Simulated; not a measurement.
Input file:

```
crystal:
  periodic: [false, false, false]
  atoms:
    - {symbol: C, position_ang: [-0.125996, -2.317228, 0.901656]}
    - {symbol: N, position_ang: [1.778245, -0.300142, 0.978576]}
    - {symbol: Si, position_ang: [1.458316, -1.702732, 0.023897]}
    - {symbol: Si, position_ang: [2.262788, 1.029614, 1.715588]}
    - {symbol: H, position_ang: [0.086890, -2.499622, 1.970768]}
    - {symbol: H, position_ang: [-0.534790, -3.237663, 0.456685]}
    - {symbol: H, position_ang: [-0.899640, -1.528530, 0.867529]}
basis:
  gaussian: {orbitals: def2-TZVPD}
magnetization: {spin_polarized: false, initial_magnetization: 0}
hamiltonian: {xc: {name: PBE0}}
output: {forces: true, orbitals: {seedname: orbitals}}
```

Run with:

```sh
dft run input.yaml --threads 1 --pin off --max-ram 2610MiB --events-out events.jsonl --progress --plain --runs-dir runs
```

Geometry: r2SCAN-D4/def2-SVP.

The calculation used an electronic-structure code, isolated molecule in a Gaussian basis; Kohn-Sham density functional theory, functional PBE0.

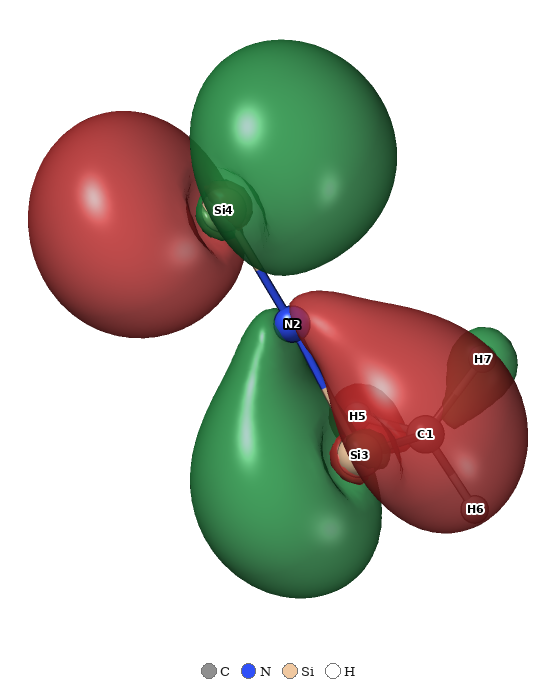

CH3NSi2. One frontier orbital at ±0.08 Å⁻³ᐟ² (green and red are the two phases), seen at an oblique angle.

Q: Which orbital is it: HOMO or LUMO?

A: The LUMO, at −2.46 eV. It lies mainly on Si4 (about 55 %), Si3 (about 35 %) and N2 (about 5 %).

Run time: the run behind this (7 atoms in its input) took 7.5 s of wall time on one thread of Intel Xeon at 2.7 GHz. The host was shared, so the time is rough. The program was a development build.
